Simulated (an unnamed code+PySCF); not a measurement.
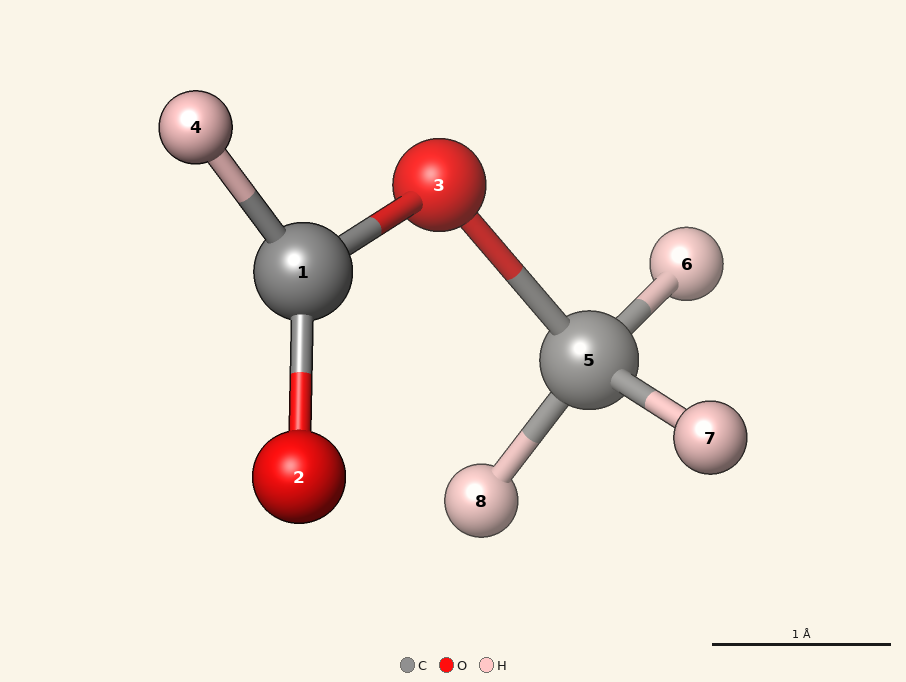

(Drawn from a calculation with the unnamed code+PySCF.)

Orthographic view. Depth is shown by fading: the farther an atom, the more it takes the colour of the background. Charge +1, doublet. Geometry: a fixed input geometry, not necessarily a minimum.

Write a Z-matrix (Å, degrees) in the order of the atom numbers, with these reference atoms: 2 to 1; 3 to 1, 2; 4 to 1, 2, 3; 5 to 3, 1, 4; 6 to 5, 3, 1; 7 to 5, 6, 3; 8 to 5, 6, 7.

```
C  
O    1   1.214
O    1   1.345   2   125.7
H    1   1.097   2   125.1   3   180.0
C    3   1.443   1   114.0   4   180.0
H    5   1.087   3   105.1   1   180.0
H    5   1.090   6   110.9   3  -119.2
H    5   1.090   6   110.9   7  -121.6
```
